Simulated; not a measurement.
# Electron bands of HfSi₂N₄ monolayer

HfSi₂N₄ monolayer, a = 3.020 Å in the plane. These bands were calculated with the PBE functional (a plane-wave cutoff of 420 eV and 18 × 18 × 1 k-points). Zero is the top of the valence band.

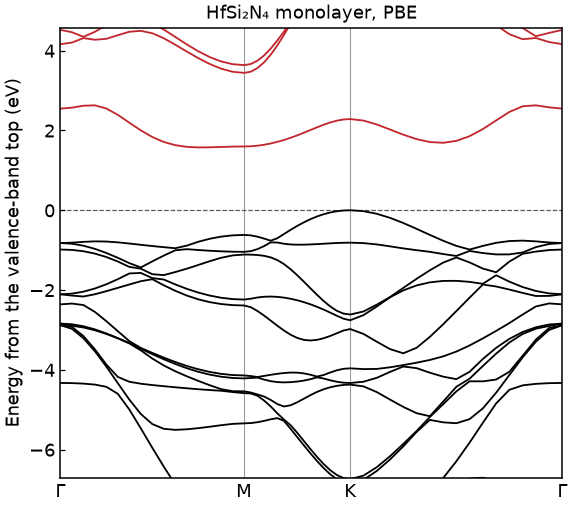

## Questions

1. Where on the path is the highest filled state?
2. Where does the lowest empty state lie?
3. Is the gap on this path direct, and how large is it?

## Answers

1. At K.
2. Between M and Γ (about 25 % of the way from M).
3. Indirect, 1.57 eV; the smallest vertical gap is 2.21 eV.

PBE as a rule gives too small a gap, so the measured one is probably larger. Spin–orbit coupling is left out.

Cost of the run (SCF, bands and DOS, PBE-D3(BJ), HfSi2N4, 7 atoms, k-mesh 18×18×1, cutoff 420 eV): 93 s of wall time on 2 threads of Arm Neoverse N1, shared host.
